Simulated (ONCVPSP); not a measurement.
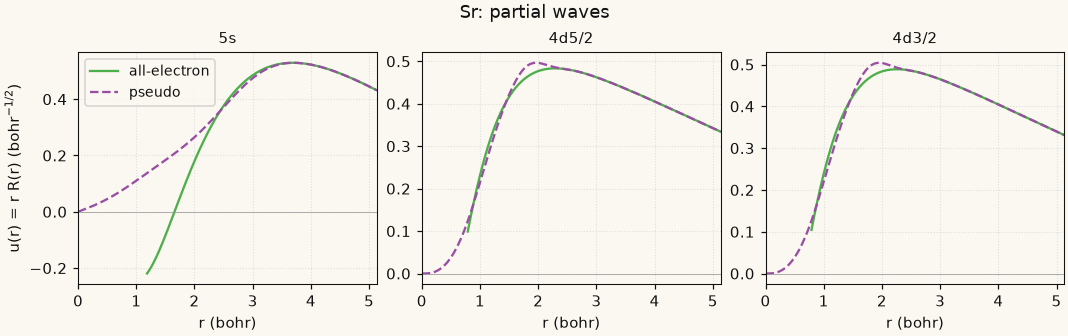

All-electron valence functions (solid) with their pseudo partners (dashed). The innermost oscillations of some all-electron curves aren't drawn. Reference configuration 4d1 5s1.

- Matching radii: 5s at 3.95 bohr; 4d5/2 at 2.55 bohr; 4d3/2 at 2.55 bohr. The curves merge smoothly, so the plot gives these only roughly.
- Nodes of the pseudo-waves: 5s has no node; 4d5/2 has no node; 4d3/2 has no node.

Run report: Sr, pseudopotential generation (part 1 of 2)

Strontium (Sr, Z = 38), core [Kr], reference valence 4d1 5s1, valence charge 2. Computed at this level: ONCV potential, LDA (Perdew-Wang 92), fully relativistic, made with ONCVPSP 4.0.1.

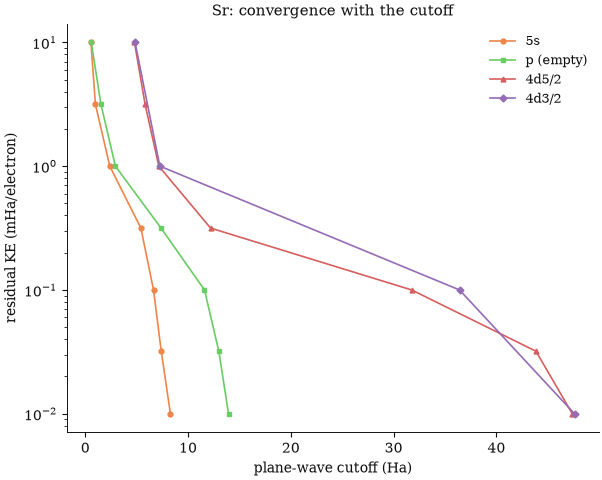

Residual kinetic energy of the pseudo-waves (the first of each channel, and further valence shells) beyond the plane-wave cutoff, as the generator prints it.

- Cutoffs for 1 mHa per electron: 4d3/2: 7.2 Ha; 4d5/2: 7.2 Ha; p (empty): 2.9 Ha; 5s: 2.4 Ha.
- Cutoffs for the occupied states: 7.2 Ha for 1 mHa and 36 Ha for 0.1 mHa per electron. The first is set by 4d3/2.

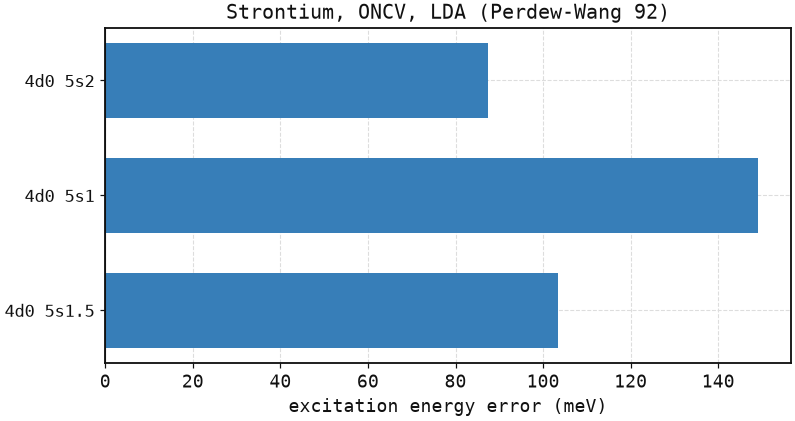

Errors, all-electron minus pseudo, of the energies of valence configurations relative to the unpolarised reference 4d1 5s1. Not all tests gave a result: 1 of 4 tests not solved.

- Worst configuration: 4d0 5s1 (charge +1): the error is +149 meV on an all-electron energy of +3.72 eV relative to the reference, or 4 %.

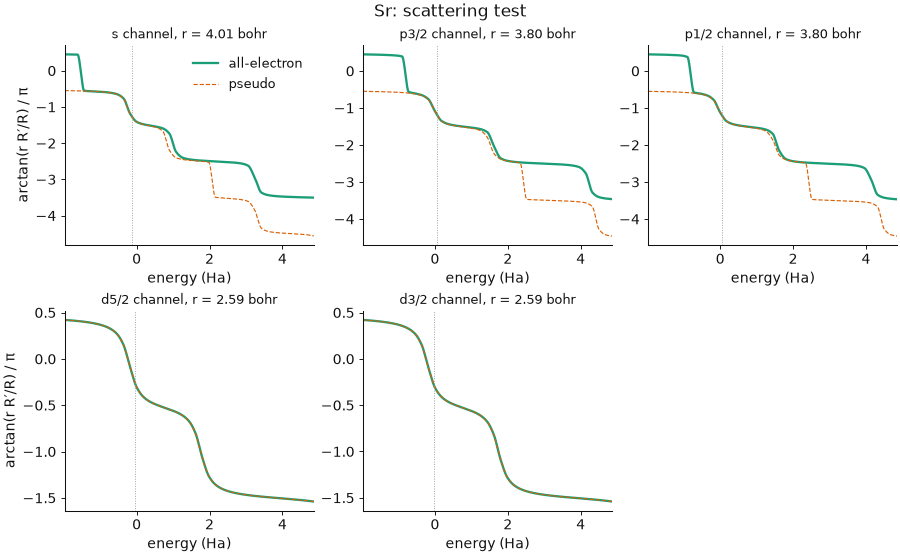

Unwrapped phase arctan(r R′/R) in units of π against energy, all-electron (solid) and pseudo (dashed); the pseudo phase is matched to the all-electron one at the reference energy. Here R(r) is the radial function. A near-vertical step is a level narrower than the spacing of the points behind the curves. The dotted line marks the reference energy of the channel. Not drawn: f7/2: not judged; f5/2: not judged.

- Ghost states: Going away from the reference energies, the phases part by more than π/2 in: s at about 2.1 Ha (above its reference energy, pseudo phase lower, at the flagged ghost); s at about -1.5 Ha (below its reference energy, pseudo phase lower, at the 4s core level, which only the all-electron atom has); p3/2 at about 2.4 Ha (above its reference energy, pseudo phase lower, at the flagged ghost); p3/2 at about -0.8 Ha (below its reference energy, pseudo phase lower, at the 4p core level, which only the all-electron atom has); p1/2 at about 2.4 Ha (above its reference energy, pseudo phase lower, at the flagged ghost); p1/2 at about -0.8 Ha (below its reference energy, pseudo phase lower, at the 4p core level, which only the all-electron atom has). Such a step is either a state that only one of the two atoms has or an ordinary level shifted in energy. The separate test gives: no bound ghost flagged; GHOST(+) flagged for s at 57.4 eV, p3/2 at 63.1 eV, p1/2 at 66.9 eV.
- Range over which the phases agree within 0.05 rad: s: between about -1.5 and 0.5 Ha; p3/2: between about -0.6 and 1.0 Ha; p1/2: between about -0.7 and 1.0 Ha; d5/2: over the whole range drawn; d3/2: over the whole range drawn.

These pictures come from the run below.

### Input
```
# ATOM AND REFERENCE CONFIGURATION
# atsym  z   nc   nv     iexc    psfile
  Sr 38.00    8    2  -001012      upf
#
#   n    l    f
    1    0    2.00
    2    0    2.00
    2    1    6.00
    3    0    2.00
    3    1    6.00
    3    2   10.00
    4    0    2.00
    4    1    6.00
    4    2    1.00
    5    0    1.00
#
# PSEUDOPOTENTIAL AND OPTIMIZATION
# lmax
    2
#
#   l,   rc,      ep,       ncon, nbas, qcut
    0    3.95    0.00    4    7    1.40
    1    3.75    0.25    5    8    2.60
    2    2.55    0.00    4    9    3.70
#
# LOCAL POTENTIAL
# lloc, lpopt,  rc(5),   dvloc0
    4    1    2.40    0.00
#
# VANDERBILT-KLEINMAN-BYLANDER PROJECTORs
# l, nproj, debl
    0    2    2.70
    1    2    2.10
    2    3    3.10
#
# MODEL CORE CHARGE
# icmod, fcfact, rcfact
    0    0.00    0.00
#
# LOG DERIVATIVE ANALYSIS
# epsh1, epsh2, depsh
   -2.00    5.00    0.02
#
# OUTPUT GRID
# rlmax, drl
    6.00    0.01
#
# TEST CONFIGURATIONS
# ncnf
    4
# nvcnf
#   n    l    f
    2
    4    2    0.00
    5    0    2.00
#
    2
    4    2    0.00
    5    0    1.00
#
    2
    4    2    0.00
    5    0    1.50
#
    3
    4    2    0.00
    5    0    0.00
    5    1    2.00
#
```

Run as:
```bash
oncvpspr.x < Sr.dat > Sr.out
```

### Output (extracts)
```
ONCVPSP  (Optimized Norm-Conservinng Vanderbilt PSeudopotential)
relativistic version 4.0.1

#   n    l    f        energy (Ha)
    1    0    2.00    -5.8451839D+02
    2    0    2.00    -7.9117427D+01
    2    1    6.00    -6.9548116D+01    -7.2057511D+01
    3    0    2.00    -1.2182677D+01
    3    1    6.00    -9.2323496D+00    -9.6178834D+00
    3    2   10.00    -4.6444033D+00    -4.7117386D+00
    4    0    2.00    -1.4659252D+00
    4    1    6.00    -7.9171594D-01    -8.3466159D-01
    4    2    1.00    -3.6355829D-02    -3.7750383D-02
    5    0    1.00    -1.2540947D-01

Reference configufation results
  iterations    23
  all-electron total energy (Ha)   -3.17603416D+03

Begin loop to  construct optimized pseudo wave functions
and semi-local pseudopoentials for all angular momenta

   Wellstate for l =  0  n =  9 kap= -1
     eigenvalue =   2.5746
     asymptotic potential =   3.0746
     half-point radius =  6.7883

Calculating optimized projector #   1

 for l=   0

    Fraction of norm inside rc  0.438657
    Optimizing pswf for qcut=   1.40 a_B^-1,  ecut=   0.99 Ha
    Residual kinetic energy error=  3.37D-03 Ha

    Energy error per electron        Cutoff
         Ha          eV             Ha
         0.01000     0.27211        0.55
         0.00100     0.02721        2.38
         0.00010     0.00272        6.64
         0.00001     0.00027        8.28

Calculating optimized projector #   2

 for l=   0

    Fraction of norm inside rc  0.184513
    Optimizing pswf for qcut=   1.40 a_B^-1,  ecut=   0.99 Ha
    Residual kinetic energy error=  8.34D-01 Ha

    Energy error per electron        Cutoff
         Ha          eV             Ha
         0.01000     0.27211        8.09
         0.00100     0.02721       10.80
         0.00010     0.00272       12.56
         0.00001     0.00027       17.58

WARNING wellstate: moderately localized bound state found for n= 5 l=  1
WARNING scattering state with energy  0.05000000
WARNING will be used for the first projector

   Wellstate for l =  1  n =  5 kap= -2
     eigenvalue =   0.0500
     asymptotic potential =   0.5500
     half-point radius =  5.9599

   Wellstate for l =  1  n =  8 kap= -2
     eigenvalue =   2.1500
     asymptotic potential =   2.6500
     half-point radius =  6.3280

Calculating optimized projector #   1

 for l=   1

    Fraction of norm inside rc  0.385531
    Optimizing pswf for qcut=   2.60 a_B^-1,  ecut=   3.37 Ha
    Residual kinetic energy error=  6.88D-04 Ha

    Energy error per electron        Cutoff
         Ha          eV             Ha
         0.01000     0.27211        0.58
         0.00100     0.02721        2.93
         0.00010     0.00272       11.60
         0.00001     0.00027       13.93

Calculating optimized projector #   2

 for l=   1

    Fraction of norm inside rc  0.238218
    Optimizing pswf for qcut=   2.60 a_B^-1,  ecut=   3.37 Ha
    Residual kinetic energy error=  4.45D-02 Ha

    Energy error per electron        Cutoff
         Ha          eV             Ha
         0.01000     0.27211        8.75
         0.00100     0.02721       17.27
         0.00010     0.00272       19.56
         0.00001     0.00027       23.22

   Wellstate for l =  1  n =  5 kap=  1
     eigenvalue =   0.2500

   Wellstate for l =  1  n =  8 kap=  1
     eigenvalue =   2.1434

Calculating optimized projector #   1

 for l=   1

    Fraction of norm inside rc  0.399032
    Optimizing pswf for qcut=   2.60 a_B^-1,  ecut=   3.37 Ha
    Residual kinetic energy error=  4.46D-04 Ha

    Energy error per electron        Cutoff
         Ha          eV             Ha
         0.01000     0.27211        0.56
         0.00100     0.02721        2.22
         0.00010     0.00272       10.96
         0.00001     0.00027       13.65

Calculating optimized projector #   2

 for l=   1

    Fraction of norm inside rc  0.241643
    Optimizing pswf for qcut=   2.60 a_B^-1,  ecut=   3.37 Ha
    Residual kinetic energy error=  4.11D-02 Ha

    Energy error per electron        Cutoff
         Ha          eV             Ha
         0.01000     0.27211        5.71
         0.00100     0.02721       16.53
         0.00010     0.00272       19.21
         0.00001     0.00027       21.73

   Wellstate for l =  2  n =  7 kap= -3
     eigenvalue =   3.0636
     asymptotic potential =   3.5636
     half-point radius =  4.5246

   Wellstate for l =  2  n =  8 kap= -3
     eigenvalue =   6.1636
     asymptotic potential =   6.6636
     half-point radius =  3.9855

Calculating optimized projector #   1

 for l=   2

    Fraction of norm inside rc  0.308338
    Optimizing pswf for qcut=   3.69 a_B^-1,  ecut=   6.82 Ha
    Residual kinetic energy error=  1.03D-03 Ha

    Energy error per electron        Cutoff
         Ha          eV             Ha
         0.01000     0.27211        4.78
         0.00100     0.02721        7.15
         0.00010     0.00272       31.76
         0.00001     0.00027       47.39

Calculating optimized projector #   2

 for l=   2

    Fraction of norm inside rc  0.198025
    Optimizing pswf for qcut=   3.69 a_B^-1,  ecut=   6.82 Ha
    Residual kinetic energy error=  8.88D-02 Ha

    Energy error per electron        Cutoff
         Ha          eV             Ha
         0.01000     0.27211       11.87
         0.00100     0.02721       51.15
         0.00010     0.00272       60.43
         0.00001     0.00027       75.01

Calculating optimized projector #   3

 for l=   2

    Fraction of norm inside rc  0.166298
    Optimizing pswf for qcut=   3.69 a_B^-1,  ecut=   6.82 Ha
    Residual kinetic energy error=  1.57D+00 Ha

    Energy error per electron        Cutoff
         Ha          eV             Ha
         0.01000     0.27211       11.98
         0.00100     0.02721       23.53
         0.00010     0.00272       50.81
         0.00001     0.00027       74.67

   Wellstate for l =  2  n =  7 kap=  2
     eigenvalue =   3.0622

   Wellstate for l =  2  n =  8 kap=  2
     eigenvalue =   6.1605

Calculating optimized projector #   1

 for l=   2

    Fraction of norm inside rc  0.318199
    Optimizing pswf for qcut=   3.69 a_B^-1,  ecut=   6.82 Ha
    Residual kinetic energy error=  1.11D-03 Ha

    Energy error per electron        Cutoff
         Ha          eV             Ha
         0.01000     0.27211        4.84
         0.00100     0.02721        7.25
         0.00010     0.00272       36.41
         0.00001     0.00027       47.60

Calculating optimized projector #   2

 for l=   2

    Fraction of norm inside rc  0.198677
    Optimizing pswf for qcut=   3.69 a_B^-1,  ecut=   6.82 Ha
    Residual kinetic energy error=  9.20D-02 Ha

    Energy error per electron        Cutoff
         Ha          eV             Ha
         0.01000     0.27211       12.56
         0.00100     0.02721       51.40
         0.00010     0.00272       60.65
         0.00001     0.00027       75.26

Calculating optimized projector #   3

 for l=   2

    Fraction of norm inside rc  0.167367
    Optimizing pswf for qcut=   3.69 a_B^-1,  ecut=   6.82 Ha
    Residual kinetic energy error=  1.59D+00 Ha

    Energy error per electron        Cutoff
         Ha          eV             Ha
         0.01000     0.27211       12.02
         0.00100     0.02721       23.78
         0.00010     0.00272       51.02
         0.00001     0.00027       74.75

Construct Vanderbilt / Kleinmman-Bylander projectors

B matrix Hermiticity error, ll=  0  kap= -1
   1   2   -3.4470D-05

  Orthonormal projector coefficients  3.3664E+00  7.7457E-01

B matrix Hermiticity error, ll=  1  kap= -2
   1   2    4.3008D-05

  Orthonormal projector coefficients  2.3626E+00  5.3961E-01

B matrix Hermiticity error, ll=  1  kap=  1
   1   2    4.2498D-05

  Orthonormal projector coefficients  2.2358E+00  4.9046E-01

B matrix Hermiticity error, ll=  2  kap= -3
   1   2    5.5866D-05
   1   3   -1.1272D-04
   2   3    1.7490D-04

  Orthonormal projector coefficients -2.6942E+00 -1.1901E+00 -7.3955E-01

B matrix Hermiticity error, ll=  2  kap=  2
   1   2    5.7030D-05
   1   3   -1.1599D-04
   2   3    1.7543D-04

  Orthonormal projector coefficients -2.7327E+00 -1.2129E+00 -7.5411E-01

 Orthonormal scalar projector coefficients, l =  1
  2.3164E+00  5.2326E-01  3.8295E-03  1.0790E-04

 Orthonormal spin-orbit projector coefficients, l =  1
  1.8644E-01 -9.6069E-02  3.0603E-02 -3.6548E-03

 Orthonormal scalar projector coefficients, l =  2
 -2.7096E+00 -1.1992E+00 -7.4537E-01 -2.6375E-05 -9.0336E-07 -8.2623E-08

 Orthonormal spin-orbit projector coefficients, l =  2
  1.6079E-02  1.0555E-02  5.9505E-03 -2.1756E-03 -8.7758E-05 -7.3271E-06

Pseudoatom total energy   -0.524858

Diagnostic tests using Vanderbilt-Kleinman-Bylander pseudopotentials
  relativistic with J = L +/- 1/2 projectors

   l  kap   rcore       rmatch      e in        delta e    norm test   slope test

   0  -1   3.9657720   4.0861815  -0.1254095  -0.0000001   1.0000028   1.0000068
   0  -1   3.9657720   4.0861815   2.5745905   0.0000089   1.0000061   1.0000061

   1  -2   3.7579061   3.8720042   0.0500000   0.0000004   1.0000156   1.0000156
   1   1   3.7579061   3.8720042   0.0434313   0.0000004   1.0000149   1.0000149
   1  -2   3.7579061   3.8720042   2.1500000   0.0000148   1.0001434   1.0001434
   1   1   3.7579061   3.8720042   2.1402154   0.0000139   1.0001250   1.0001250

   2  -3   2.5625666   2.6403716  -0.0363558  -0.0000002   0.9999986   1.0000116
   2   2   2.5625666   2.6403716  -0.0377504   0.0000016   1.0000060   0.9999691
   2  -3   2.5625666   2.6403716   3.0636442   0.0000161   1.0001692   1.0001692
   2   2   2.5625666   2.6403716   3.0605148   0.0000158   1.0001695   1.0001695
   2  -3   2.5625666   2.6403716   6.1636442   0.0001492   1.0001712   1.0001712
   2   2   2.5625666   2.6403716   6.1598076   0.0001498   1.0001711   1.0001711

Diagnostic tests using Vanderbilt-Kleinman-Bylander pseudopotentials
  relativistic with scalar and spin-orbit non-local projectors

   l  kap   rcore       rmatch      e in        delta e    norm test   slope test

   0  -1   3.9657720   4.0861815  -0.1254095  -0.0000001   1.0000028   1.0000068
   0  -1   3.9657720   4.0861815   2.5745905   0.0000089   1.0000061   1.0000061

   1  -2   3.7579061   3.8720042   0.0500000   0.0000003   1.0000154   1.0000154
   1   1   3.7579061   3.8720042   0.0434313   0.0000004   1.0000146   1.0000146
   1  -2   3.7579061   3.8720042   2.1500000   0.0000127   1.0001259   1.0001259
   1   1   3.7579061   3.8720042   2.1402154   0.0000112   1.0001096   1.0001096

   2  -3   2.5625666   2.6403716  -0.0363558  -0.0000000   0.9999996   1.0000256
   2   2   2.5625666   2.6403716  -0.0377504   0.0000018   1.0000070   0.9999813
   2  -3   2.5625666   2.6403716   3.0636442   0.0000165   1.0001692   1.0001692
   2   2   2.5625666   2.6403716   3.0605148   0.0000161   1.0001694   1.0001694
   2  -3   2.5625666   2.6403716   6.1636442   0.0001504   1.0001706   1.0001706
   2   2   2.5625666   2.6403716   6.1598076   0.0001507   1.0001706   1.0001706

Ghost test for J = L + 1/2

 Testing for bound ghosts
   n   l    E NL Schr. Eq   E Basis Diag.   E Cutoff

   1   0       -0.125410       -0.124987     11.89

   2   1       -0.045912       -0.039416     21.29

   3   2       -0.036356       -0.024112     84.24

 Testing for highly-localized positive-energy ghosts
       l    <radius>/rc     E Basis Diag.   E Cutoff

       0        0.624257        2.109519     11.89  WARNING - GHOST(+)

       1        0.836430        2.319732     21.29  WARNING - GHOST(+)

Ghost test for J = L - 1/2

 Testing for bound ghosts
   n   l    E NL Schr. Eq   E Basis Diag.   E Cutoff

   1   0       -0.125410       -0.124987     11.89

   2   1       -0.048002       -0.042048     21.29

   3   2       -0.037749       -0.026025     84.24

 Testing for highly-localized positive-energy ghosts
       l    <radius>/rc     E Basis Diag.   E Cutoff

       0        0.624257        2.109519     11.89  WARNING - GHOST(+)

       1        0.940151        2.459333     21.29  WARNING - GHOST(+)

Test configuration 0

   n   l kap    f        eae           eps        diff
   1   0  -1  2.0000 -584.51838728
   2   0  -1  2.0000  -79.11742669
   2   1  -2  4.0000  -69.54811567
   2   1   1  2.0000  -72.05751103
   3   0  -1  2.0000  -12.18267655
   3   1  -2  4.0000   -9.23234957
   3   1   1  2.0000   -9.61788341
   3   2  -3  6.0000   -4.64440332
   3   2   2  4.0000   -4.71173857
   4   0  -1  2.0000   -1.46592516
   4   1  -2  4.0000   -0.79171594
   4   1   1  2.0000   -0.83466159
   4   2  -3  0.6000   -0.03635583   -0.03635599   -1.62E-07
   4   2   2  0.4000   -0.03775038   -0.03774878    1.60E-06
   5   0  -1  1.0000   -0.12540947   -0.12540959   -1.21E-07

    Total energies and differences
      AE_ref= -3.17603416E+03  AE_tst= -3.17603416E+03  dif=  0.00E+00
      PS_ref= -5.24857950E-01  PS_tst= -5.24857950E-01  dif=  2.22E-16
      PSP excitation error= -2.22E-16

Test configuration 1

   n   l kap    f        eae           eps        diff
   1   0  -1  2.0000 -584.55195508
   2   0  -1  2.0000  -79.15560951
   2   1  -2  4.0000  -69.58592720
   2   1   1  2.0000  -72.09523769
   3   0  -1  2.0000  -12.22043713
   3   1  -2  4.0000   -9.27015019
   3   1   1  2.0000   -9.65567732
   3   2  -3  6.0000   -4.68256020
   3   2   2  4.0000   -4.74989466
   4   0  -1  2.0000   -1.50312962
   4   1  -2  4.0000   -0.82592048
   4   1   1  2.0000   -0.86933607
   4   2  -3  0.0000   -0.05087523   -0.05087523    0.00E+00
   4   2   2  0.0000   -0.05262440   -0.05262440    0.00E+00
   5   0  -1  2.0000   -0.13380441   -0.13327000    5.34E-04
```

(Continued in part 2.) Outcome of the run: generated, with a spurious state above the valence levels.

Cost: the ONCVPSP run behind this took 8.4 s on one thread (processor not recorded).
